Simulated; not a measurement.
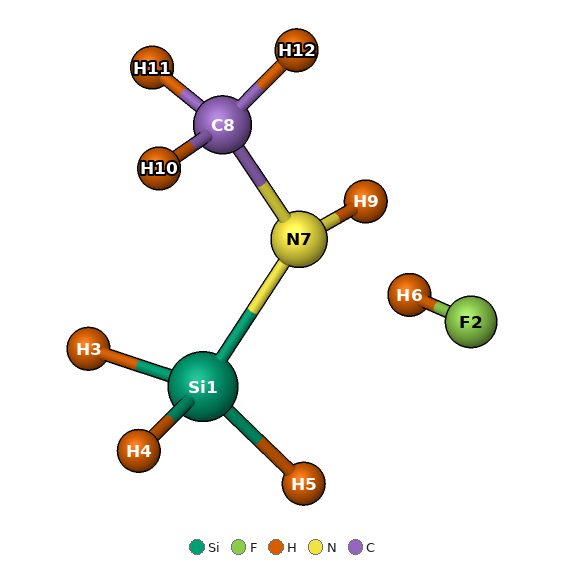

Harmonic vibrations computed with RKS PBE0-D4/def2-TZVP at a stationary point of the same level.

### Minimum or transition state?

A minimum: no imaginary frequency, and the lowest mode lies at 62 cm⁻¹.

### List the wavenumbers.

30 modes: 62, 93, 145, 160, 239, 281, 602, 665, 722, 788, 921, 949, 964, 968, 1007, 1091, 1120, 1159, 1393, 1459, 1491, 1510, 2202, 2249, 2259, 3031, 3106, 3134, 3262, 3562 cm⁻¹.

The PBE0-D4/def2-TZVP vibrational analysis behind this (12 atoms in its input) took 99 s (wall time) on 4 threads of Arm Neoverse V2. The host was shared, so the time is rough. The program was a development build.
